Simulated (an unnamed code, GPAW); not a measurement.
# Ballistic transport through a Ag chain with two Mg atoms in line, from relaxation to T(E), part 2 of 3

How well does a Ag chain with two Mg atoms in line conduct once its atoms have relaxed, and how much do cheaper levels lose?

GPAW 26.7.0 and the unnamed code; unnamed-code plane waves; relaxation of the junction with the lead ends held (the session's first sound run).

So far. Step 2 (Relaxation): The relaxation lowered the energy of the cell by 0.107 eV.

**3. Plane waves, PBE**

A plane-wave run comes first: its basis does not favour the atoms, so it serves as the reference for the orbital bases.

This step: unnamed-code plane waves; Landauer transmission by layers, zero bias (unnamed code).

The input, input.yaml:

```yaml
crystal:
  lattice:
    - [9.0, 0.0, 0.0]
    - [0.0, 9.0, 0.0]
    - [0.0, 0.0, 43.1284]
  atoms:
    - { symbol: Ag, position: [0.5, 0.5, 0.0308381484] }
    - { symbol: Ag, position: [0.5, 0.5, 0.0925144452] }
    - { symbol: Ag, position: [0.5, 0.5, 0.1541907421] }
    - { symbol: Ag, position: [0.5, 0.5, 0.2158670389] }
    - { symbol: Ag, position: [0.5, 0.5, 0.2775433357] }
    - { symbol: Ag, position: [0.4561479064, 0.4858017431, 0.3393377602] }
    - { symbol: Ag, position: [0.5091843687, 0.5016755, 0.4015618702] }
    - { symbol: Mg, position: [0.5004976051, 0.4987895114, 0.4627303398] }
    - { symbol: Mg, position: [0.498438492, 0.4992019838, 0.5359961082] }
    - { symbol: Ag, position: [0.4936758308, 0.5019942555, 0.5971590914] }
    - { symbol: Ag, position: [0.5251266986, 0.4869220304, 0.6601046983] }
    - { symbol: Ag, position: [0.5, 0.5, 0.7224566643] }
    - { symbol: Ag, position: [0.5, 0.5, 0.7841329611] }
    - { symbol: Ag, position: [0.5, 0.5, 0.8458092579] }
    - { symbol: Ag, position: [0.5, 0.5, 0.9074855548] }
    - { symbol: Ag, position: [0.5, 0.5, 0.9691618516] }
kpoints:
  mp_grid: { grid: [1, 1, 2] }
hamiltonian:
  xc: pbe
scf:
  occupations: { method: fermi_dirac, width: 0.1 }
output:
  transmission:
    leads: [[0, 1]]
    e_range: [-2, 2]
    de: 0.025
    kmesh: [1, 1]
    reduced_basis: true
  write_potential: true
  write_density: true
  volumetric_format: npy
  elf: true
```

Run with:

```bash
> dft run input.yaml --threads 4 --pin off --max-ram 8192MiB --backend cpu --events-out ev --progress --plain --runs-dir out
```

Numbers of over 12 decimals in the logs are rounded to 6 here.

Output:

```text
[...]
Crystal: 16 atoms, lattice volume = 3493.400 Å³
Basis set: ecut = 420 eV, 68157 PW (Γ)
Bands: 172, of which v1, the nominal top of the filled ones, is band 143 counted from 1 (142 counted from 0)
Symmetry: 1 space group operations
[...]
k-points: 2
[...]
SCF iter   1: F=—  HF=-110095.013250 eV  |F-HF|=—  |Δ(HF+E_count)|=         —  Δρ=1.31e-3  dr2=1.50e0  ethr=1.77e-3  ⟨swp⟩=11.5  Hψ=1693  notcnv=0  defer=10
[...]
SCF iter   9: F=-110094.950262 eV  HF=-110094.950262 eV  |F-HF|=3.59e-9  |Δ(HF+E_count)|=   6.32e-8  Δρ=5.19e-7  dr2=9.05e-9  ethr=3.50e-11  ⟨swp⟩=4.0  Hψ=896  notcnv=0
SCF 1 converged in 9 iterations: F = -110094.950262 eV  dr2 = 9.05e-9
[...]
transmission: 54 of 324 steps passed
transmission: 108 of 324 steps passed
[...]
transmission: 324 of 324 steps passed
WARN: The output density's exchange-correlation potential varies sharply where the density is thin. Do not read a vacuum level from v_tot or v_xc, or from such a field of the output density. On a cell that repeats whose density bears no net charge and no dipole along the vacuum's axis use v_es (v_loc + v_h of the components); under efield.dipole_correction with no amplitude use v_es + v_field, which holds any externa [...]
SCF converged after 9 iterations
Free energy (F): -110094.950262 eV
[...]
Internal energy: -110094.747979 eV  (E = F + TS)
E sigma→0 (E₀):  -110094.849121 eV
Entropy (-TS):   -0.202283 eV (-12.643 meV/atom)
Fermi energy:    -3.069085 eV
[...]
--- Band table (eV) ---
  k-point 0: bands = [... 139 lower, -3.8429, -3.8390, -3.3971, -3.3743, -2.7454, -2.6621, -1.8429, -1.6775, ... 25 higher]
  k-point 1: bands = [... 139 lower, -3.9939, -3.6442, -3.6337, -3.0969, -3.0550, -2.3303, -2.1987, -1.5497, ... 25 higher]
--- Transmission ---
  basis      : 717 plane waves across, 54 finite elements along
  points     : 1, standing for a mesh of 1 x 1
  filling    : by the input's occupations and mesh, since the crystals that have channels conduct as metals do. If one of these is a semiconductor, that mesh has misplaced its level
  energies   : 161 from -2.000000 to 2.000000 eV about the Fermi level, 0.025000 eV apart; the leads are filled to 0.000000 eV, and channels, transmission and decay are at 0.000000 eV
  crystal 0  : Ag1, at the sites [0, 1], period 2.6600 Å, over 26.60 Å; its Hamiltonian steps by up to 4.0 meV
    offset         : up to 0.0000 Å between an atom of the period and one for which it stands
    filled         : 11.2 meV over the level at which it is neutral
    channels       : 1.000000e0 a spin
    conductance    : 9.5655e13 S/m² at 300 K; may be off by some 0.0 % by where its bands' edges are placed, 0.0 % from the distance to neutral
  junction   : crystal 0 to crystal 0, 0.70 to 41.17 Å
    transmission   : 9.621340e-1 a spin
    error estimate : 4.818226e-5 a spin from the reduction of the transverse basis, at the most 1.251804e-3 at 1.525000 eV
    conductance    : 9.1994e13 S/m² at 300 K (9.1994e13 on every other energy)
    error estimate : 0.0 % from the energy spacing and 0.0 % from band edges of the leads and from resonances (wavevectors taken as independent; lower de), 0.0 % from the reduction of the transverse basis, 0.1 % from the steps of its leads' Hamiltonians or their offsets (lay more layers), 0.1 % from the distance to neutral
    resistance     : 4.1612e-4 Ω µm² beyond half of each lead's own
```

Elapsed: 2.1 min, on 4 threads of Arm Neoverse V1, shared host; peak memory 5.1 GiB; 6.1 min of CPU time.

This step gave:

* free energy: -110094.9503 eV
* lead level: 0 eV from the Fermi level
* transmission at the Fermi level (one spin): 0.9621
* open channels of the lead at the Fermi level (one spin): 1
* step of the potential along the lead: 4 meV
* offset of the lead: 0 Å
* filling of the lead less its bulk value, in size: 11.2 meV
* conductance: 0.9617 G₀

One spin. The transmission, zone mean by energy, zero at the Fermi level:

```
energy (eV)  transmission, zone mean
    -2.0000                   5.4e-5
    -1.7500                        0
    -1.5000                        0
    -1.2500                        0
    -1.0000                    0.996
    -0.8250                    0.999
    -0.7500                    0.999
    -0.5000                    0.992
    -0.2500                    0.981
     0.0000                    0.962
     0.2500                    0.922
     0.5000                    0.871
     0.7500                    0.828
     1.0000                    0.800
     1.2500                    0.784
     1.5000                    0.735
     1.7500                    0.791
     2.0000                    0.792
```

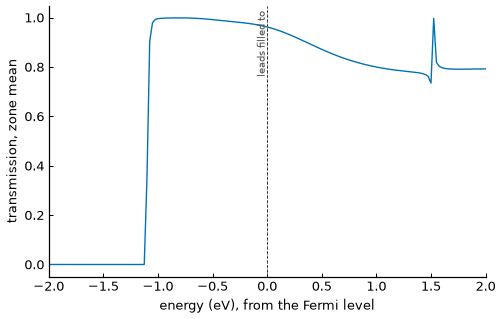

Transmission, zone mean against energy.

One spin. The open channels, zone mean by energy, zero at the Fermi level:

```
energy (eV)  open channels, zone mean
     -2.000                         3
     -1.800                         1
     -1.600                         0
     -1.400                         0
     -1.200                         0
     -1.000                         1
     -0.800                         1
     -0.600                         1
     -0.400                         1
     -0.200                         1
      0.000                         1
      0.200                         1
      0.400                         1
      0.600                         1
      0.800                         1
      1.000                         1
      1.200                         1
      1.400                         1
      1.600                         1
      1.800                         1
      2.000                         1
```

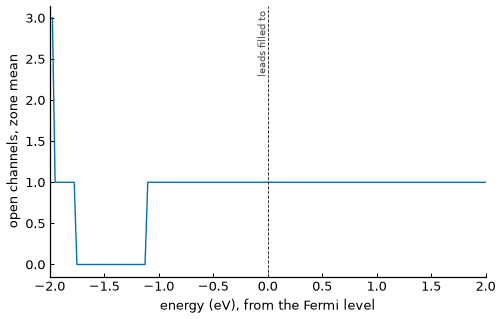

Open channels, zone mean, plotted against energy.

Crystal 0, spin -, k parallel (0, 0); distinct values, listed up to 1.5 1/Å. Im kz of the slowest decaying states against energy, zero at the Fermi level:

```
energy (eV)  decay 1 (Å⁻¹)  decay 2 (Å⁻¹)  decay 3 (Å⁻¹)  decay 4 (Å⁻¹)
    -2.0000          0.585          0.773           1.34           1.35
    -1.7500         0.0416          0.219          0.219          0.494
    -1.5000          0.250          0.312          0.312          0.384
    -1.2500          0.231          0.351          0.373           1.04
    -1.0000          0.416          0.430           1.09           1.09
    -0.7500          0.448          0.448          0.496           1.14
    -0.5000          0.472          0.472          0.552           1.17
    -0.2500          0.489          0.489          0.602           1.15
     0.0000          0.500          0.646           1.12           1.17
     0.2500          0.506          0.684           1.08           1.15
     0.5000          0.507          0.718           1.05           1.12
     0.7500          0.503          0.748           1.02           1.10
     1.0000          0.494          0.494          0.775          0.986
     1.2500          0.481          0.799          0.951           1.06
     1.5000          0.463          0.821          0.914           1.03
     1.7500          0.438          0.841          0.876           1.01
     2.0000          0.407          0.837          0.858          0.978
```

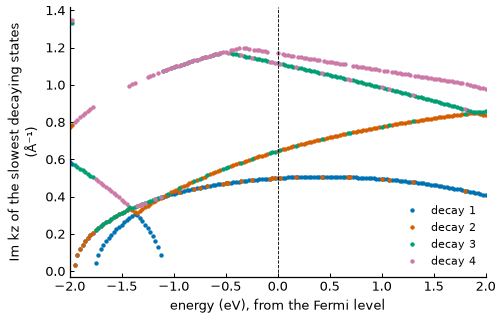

Im kz of the slowest decaying states, plotted against energy.

Crystal 0, spin -, k parallel (0, 0). Re kz of states that move upwards against energy, zero at the Fermi level:

```
energy (eV)  channel 1 (Å⁻¹)  channel 2 (Å⁻¹)  channel 3 (Å⁻¹)
    -2.0000           -0.107           -0.107            0.939
    -1.7500                -                -                -
    -1.5000                -                -                -
    -1.2500                -                -                -
    -1.0000            0.193                -                -
    -0.7500            0.351                -                -
    -0.5000            0.452                -                -
    -0.2500            0.529                -                -
     0.0000            0.593                -                -
     0.2500            0.648                -                -
     0.5000            0.696                -                -
     0.7500            0.740                -                -
     1.0000            0.780                -                -
     1.2500            0.816                -                -
     1.5000            0.851                -                -
     1.7500            0.884                -                -
     2.0000            0.916                -                -
```

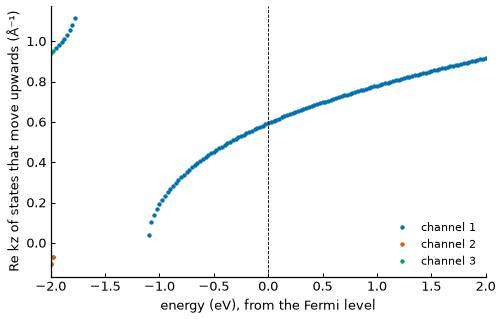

Re kz of states that move upwards against energy.

The electrostatic potential energy of an electron (with the applied field's), less the Fermi level, planar mean oscillates, so the rows of the table below give means over windows of 2.73 Å about each position, cut where the curve ends. Its first 14 maxima inside the range that stand out by 2 % of the span (Å: eV): 2.6: 4.82, 5.3: 4.82, 7.9: 4.80, 10.6: 4.75, 13.2: 4.63, 16.0: 4.34, 18.4: 3.74, 21.6: 3.29, 24.6: 3.74, 27.2: 4.37, 29.9: 4.65, 32.5: 4.75, 35.2: 4.80, 37.8: 4.82. Its first 14 minima: 1.3: 3.55, 4.0: 3.54, 6.6: 3.53, 9.3: 3.50, 11.9: 3.42, 14.7: 3.23, 17.4: 2.82, 20.0: 1.68, 23.1: 1.70, 25.7: 2.83, 28.5: 3.25, 31.2: 3.43, 33.8: 3.50, 36.5: 3.53.

Electrostatic potential energy of an electron (with the applied field's), less the Fermi level, planar mean against z; means over each step:

| z (Å) | electrostatic potential energy of an electron (with the applied field's), less the Fermi level, planar mean (eV) |
| --- | --- |
| 1.36 | 4.23 |
| 4.09 | 4.23 |
| 6.82 | 4.21 |
| 9.55 | 4.17 |
| 12.28 | 4.08 |
| 15.01 | 3.86 |
| 17.74 | 3.35 |
| 20.47 | 2.66 |
| 23.20 | 2.72 |
| 25.93 | 3.53 |
| 28.66 | 3.94 |
| 31.39 | 4.12 |
| 34.12 | 4.19 |
| 36.85 | 4.21 |
| 39.58 | 4.22 |
| 42.31 | 4.05 |

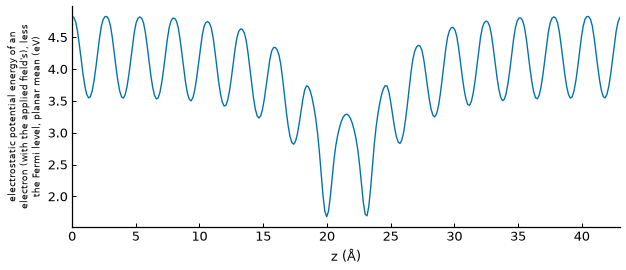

Electrostatic potential energy of an electron (with the applied field's), less the Fermi level, planar mean against z.

The valence density, planar mean oscillates, so the rows of the table below give means over windows of 2.73 Å about each position, cut where the curve ends. Its first 14 maxima inside the range that stand out by 2 % of the span (Å: e/Å³): 1.3: 0.234, 4.0: 0.234, 6.6: 0.234, 9.3: 0.234, 11.9: 0.234, 14.7: 0.235, 17.3: 0.232, 20.0: 0.163, 23.1: 0.162, 25.7: 0.235, 28.5: 0.235, 31.2: 0.234, 33.8: 0.234, 36.5: 0.234. Its first 14 minima: 2.7: 0.0114, 5.3: 0.0112, 8.1: 0.0114, 10.6: 0.0112, 13.4: 0.0114, 16.0: 0.0110, 19.0: 0.00984, 21.6: 0.00759, 24.0: 0.00977, 27.2: 0.0107, 29.8: 0.0111, 32.5: 0.0112, 35.1: 0.0114, 37.8: 0.0112.

Valence density, planar mean against z; means over each step:

```csv
z (Å),"valence density, planar mean (e/Å³)"
1.36,0.0862
4.09,0.0862
6.82,0.0863
9.55,0.0863
12.28,0.0864
15.01,0.0864
17.74,0.0864
20.47,0.0433
23.20,0.0440
25.93,0.0867
28.66,0.0863
31.39,0.0863
34.12,0.0864
36.85,0.0864
39.58,0.0866
42.31,0.111
```

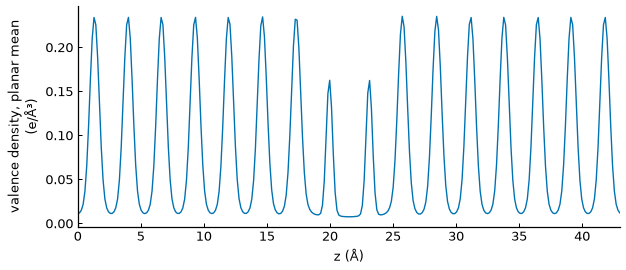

Valence density, planar mean, plotted against z.

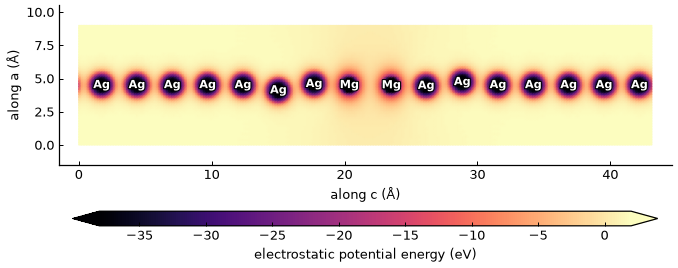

Electrostatic potential energy in the ca plane at fractional y = 0.486, with atoms of Ag and Mg within 0.2 Å of it. With pseudopotentials it is smooth inside the atoms' cores, unlike the true potential.

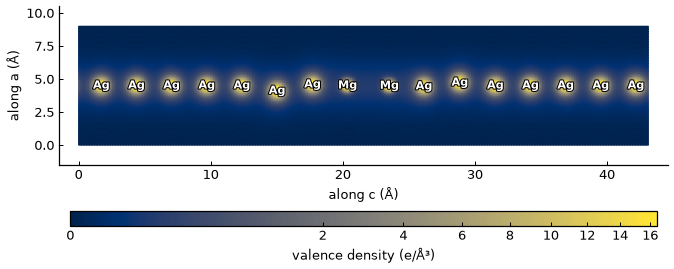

Valence density in the ca plane at fractional y = 0.486, with atoms of Ag and Mg within 0.2 Å of it. It is the smooth field of the valence electrons, not physical close to the nuclei. The colour scale is stretched toward low values.

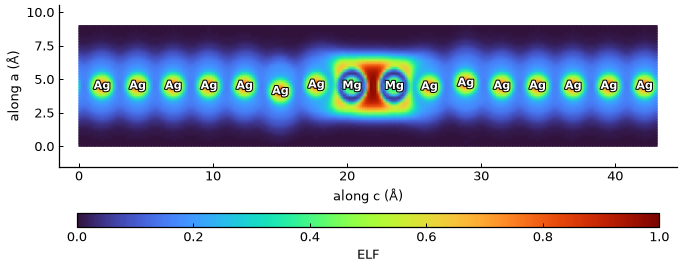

ELF in the ca plane at fractional y = 0.486, with atoms of Ag and Mg within 0.2 Å of it. It is the smooth field of the valence electrons, not physical close to the nuclei.

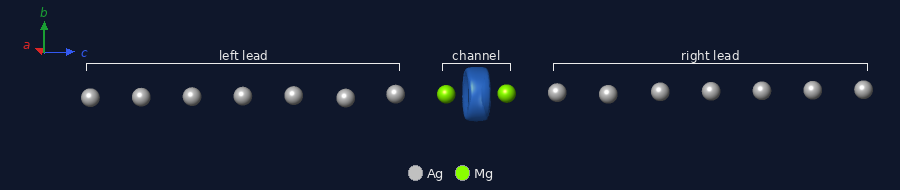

Surface of ELF = 0.85.

T at the Fermi level is 0.962 of 1 open channels a spin.

**4. GPAW, dzp**

The script solves lead and junction separately, takes H and S in the orbital basis, and joins semi-infinite leads through their self-energies; the dzp basis is the working standard.

This step: GPAW LCAO, PAW setups; Landauer transmission from Green's functions with principal layers (ASE), zero bias (GPAW 26.7.0).

The input, run.py:

```python
import json
import numpy as np
from ase import Atoms
from ase.transport.calculators import TransportCalculator
from gpaw import GPAW, FermiDirac
from gpaw.lcao.tools import get_lcao_hamiltonian
from scipy.linalg import eigh

# The junction with lead layers at both ends, along the third cell vector
device = Atoms(
    ['Ag', 'Ag', 'Ag', 'Ag', 'Ag', 'Ag', 'Ag', 'Mg', 'Mg', 'Ag', 'Ag', 'Ag', 'Ag', 'Ag', 'Ag', 'Ag'],
    positions=[
        [4.50000, 4.50000, 1.33000],
        [4.50000, 4.50000, 3.99000],
        [4.50000, 4.50000, 6.65000],
        [4.50000, 4.50000, 9.31000],
        [4.50000, 4.50000, 11.97000],
        [4.10533, 4.37222, 14.63509],
        [4.58266, 4.51508, 17.31872],
        [4.50448, 4.48911, 19.95682],
        [4.48595, 4.49282, 23.11665],
        [4.44308, 4.51795, 25.75452],
        [4.72614, 4.38230, 28.46926],
        [4.50000, 4.50000, 31.15840],
        [4.50000, 4.50000, 33.81840],
        [4.50000, 4.50000, 36.47840],
        [4.50000, 4.50000, 39.13840],
        [4.50000, 4.50000, 41.79840]],
    cell=[[9.0, 0.0, 0.0], [0.0, 9.0, 0.0], [0.0, 0.0, 43.1284]],
    pbc=True)

# One principal layer of the lead: the first 4 atoms of the device
lead = Atoms(
    ['Ag', 'Ag', 'Ag', 'Ag'],
    positions=[
        [4.50000, 4.50000, 1.33000],
        [4.50000, 4.50000, 3.99000],
        [4.50000, 4.50000, 6.65000],
        [4.50000, 4.50000, 9.31000]],
    cell=[[9.0, 0.0, 0.0], [0.0, 9.0, 0.0], [0.0, 0.0, 10.64]],
    pbc=True)

settings = dict(mode='lcao', basis='dzp', xc='PBE', h=0.2,
                occupations=FermiDirac(0.1), maxiter=250,
                mixer=dict(beta=0.1, nmaxold=8, weight=100.0),
                convergence=dict(density=0.0001))
energies = np.arange(-2, 2 + 1e-9, 0.025)
eta = 0.0001
n1, n2 = 1, 1
# k and -k transmit alike, so half of the mesh across the current serves
mesh = [(i, j) for i in range(n1) for j in range(n2) if (i, j) <= (-i % n1, -j % n2)]
weights = np.array([1 if (i, j) == (-i % n1, -j % n2) else 2 for i, j in mesh]) / (n1 * n2)

# [... helper functions left out ...]
fermi_lead = ground_state(lead, (1, 1, 11), 'lead.txt')
fermi_device = ground_state(device, (1, 1, 2), 'device.txt')
# [... loop over the mesh left out, but for ...]
        # Shift the lead onto the potential of the device's first layer
        shift = ((H[:, 0, 0] - H0[:, 0, 0]) / S0[0, 0]).real.mean()
# [...]
kT = 8.617333e-5 * 300
bias = [0.1, 0.2, 0.5, 1.0, 1.5, 2.0]
# [... integrals and printing left out ...]
```

Run with:

```bash
> OMP_NUM_THREADS=1 OPENBLAS_NUM_THREADS=1 python run.py
```

Output:

```text
basis functions: device 416, principal layer 108
Fermi level: lead -3.7843 eV, device -3.4909 eV; lead shifted by -0.0068 eV
largest coupling past the next layer 3.56e-05 eV, largest misfit of the first layer 0.028 eV
  E-E_F (eV)   T (one spin)  [channel counts left out]
    -2.000    2.5021e-03
    -1.975    1.7682e-03
    -1.950    1.2310e-03
    -1.925    8.4158e-04
    -1.900    5.6253e-04
    -1.875    3.6476e-04
    -1.850    2.2554e-04
    -1.825    1.2687e-04
    -1.800    5.2938e-05
    -1.775    4.3946e-07
    -1.750    8.0508e-08
    -1.725   -3.2251e-08
    -1.700   -4.7656e-08
    -1.675   -1.9969e-08
    -1.650    4.1850e-08
    -1.625    3.9701e-07
[...]
1.825    7.6214e-01
     1.850    7.6256e-01
     1.875    7.6300e-01
     1.900    7.6344e-01
     1.925    7.6387e-01
     1.950    7.6427e-01
     1.975    7.6464e-01
     2.000    7.6497e-01
conductance at 300 K: 0.95806 G0 a cell; thermopower 1.007 uV/K
current from the zero-bias T(E) at 0.1 V: 7.4216 uA
current from the zero-bias T(E) at 0.2 V: 14.835 uA
current from the zero-bias T(E) at 0.5 V: 36.946 uA
current from the zero-bias T(E) at 1.0 V: 73.116 uA
current from the zero-bias T(E) at 1.5 V: 108.35 uA
current from the zero-bias T(E) at 2.0 V: 142.55 uA
```

Numbers from this step:

```yaml
conductance: 0.9581 G₀
largest_coupling_past_the_next_principal_layer: 3.56e-5 eV
largest_misfit_of_the_first_principal_layer: 0.02815 eV
shift_that_aligns_the_lead: -0.006846 eV
basis_functions_of_the_junction: 416
basis_functions_of_a_principal_layer: 108
transmission_at_the_fermi_level_one_spin: 0.9586
```

One spin. The transmission, zone mean by energy, zero at the Fermi level:

```csv
energy (eV),"transmission, zone mean"
-2.000,0.00250
-1.800,5.3e-5
-1.600,1.1e-10
-1.400,2.7e-9
-1.200,2.4e-9
-1.000,0.987
-0.800,0.995
-0.675,0.997
-0.600,0.996
-0.400,0.988
-0.200,0.977
0.000,0.959
0.200,0.923
0.400,0.875
0.600,0.828
0.800,0.792
1.000,0.767
1.200,0.752
1.400,0.737
1.500,0.806
1.600,0.763
1.800,0.762
2.000,0.765
```

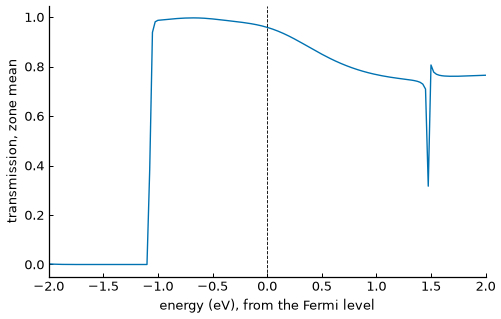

Transmission, zone mean against energy.

Not self-consistent under bias; the bias window is split evenly. Table of current through one cell, from the zero-bias transmission by bias:

| bias (V) | current through one cell, from the zero-bias transmission (μA) |
| --- | --- |
| 0.100 | 7.42 |
| 0.200 | 14.8 |
| 0.500 | 36.9 |
| 1.000 | 73.1 |
| 1.500 | 108 |
| 2.000 | 143 |

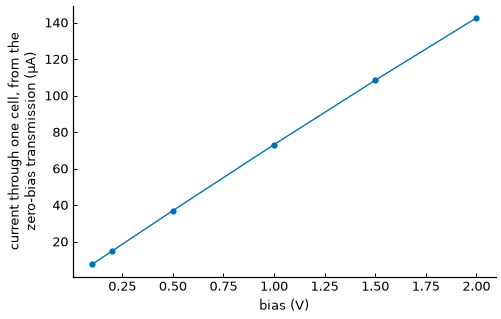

Current through one cell, from the zero-bias transmission, plotted against bias.

Transmission of the three most open eigenchannels against energy, zero at the Fermi level:

| energy (eV) | channel 1 | channel 2 | channel 3 |
| --- | --- | --- | --- |
| -2.000 | 0.00250 | 2.6e-7 | 2.3e-7 |
| -1.800 | 5.3e-5 | 6.4e-8 | 2.3e-8 |
| -1.600 | 1.2e-10 | 0 | 0 |
| -1.400 | 2.7e-9 | 0 | 0 |
| -1.200 | 2.4e-9 | 1.0e-12 | 0 |
| -1.000 | 0.987 | 1.3e-10 | 0 |
| -0.800 | 0.995 | 2.3e-9 | 0 |
| -0.600 | 0.996 | 2.6e-9 | 0 |
| -0.400 | 0.988 | 2.6e-9 | 0 |
| -0.200 | 0.977 | 2.6e-9 | 0 |
| 0.000 | 0.959 | 2.6e-9 | 0 |
| 0.200 | 0.923 | 2.6e-9 | 0 |
| 0.400 | 0.875 | 2.5e-9 | 0 |
| 0.600 | 0.828 | 2.5e-9 | 0 |
| 0.800 | 0.792 | 2.4e-9 | 0 |
| 1.000 | 0.767 | 2.3e-9 | 0 |
| 1.200 | 0.752 | 2.2e-9 | 0 |
| 1.400 | 0.737 | 2.1e-9 | 0 |
| 1.600 | 0.763 | 1.9e-9 | 0 |
| 1.800 | 0.762 | 1.8e-9 | 0 |
| 2.000 | 0.765 | 1.6e-9 | 0 |

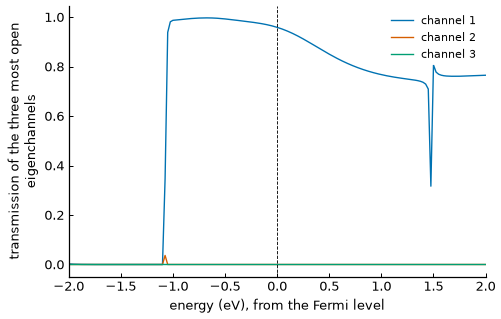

Transmission of the three most open eigenchannels, plotted against energy.

At the Fermi level T is 0.959 against 0.962 in plane waves. Couplings past the next layer reach 3.6e-5 eV, small enough to drop; the matrix elements of the cell's first layer differ from the bulk lead's by up to 0.028 eV. That layer keeps its own values in the calculation, and only beyond it is the lead taken as perfect. The Fermi levels of lead and junction count from different zeros of potential, one for each periodic cell; with both set to zero, the small remaining shift is what aligns them. By hand: G = 0.9581 × 77.48 μS = 74.2 μS, a resistance of 13.5 kΩ; at 0.1 V a linear junction would pass 7.42 μA, and the integral over the bias window gives 7.42 μA.

(Part 2 of 3 ends here.)

[Logs are printed without paths, hosts, clocks, repeated set-up lines and the standing remarks that a program may print on its own settings, such as how far it seeks lower states.]

[Hosts, paths, dates, database ids (printed as entryN), source tags and the programs' standing remarks are cut or masked in the printed files.]
